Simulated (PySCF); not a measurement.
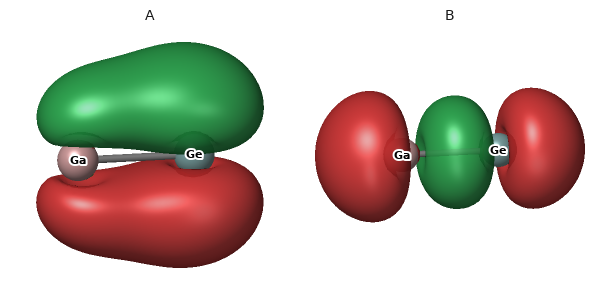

GaGe (quartet). Two frontier α-spin orbitals, each drawn at the value that holds 80 % of its norm (green and red are the two phases), in no order; of a degenerate pair one member is drawn.

Level of theory: PBE0/cc-pVDZ(-PP), non-relativistic Hamiltonian with scalar-relativistic core potentials where named, at a bond length of 2.494 Å (PySCF 2.14.0).

**Label each orbital by symmetry, say whether it is occupied, and order them by energy.**

Orbital B: σ, occupied in this spin, −5.62 eV; shared between the atoms (Ga 50 %, Ge 50 %).
Orbital A: π, occupied in this spin, −5.52 eV; mainly on Ge (75 %).
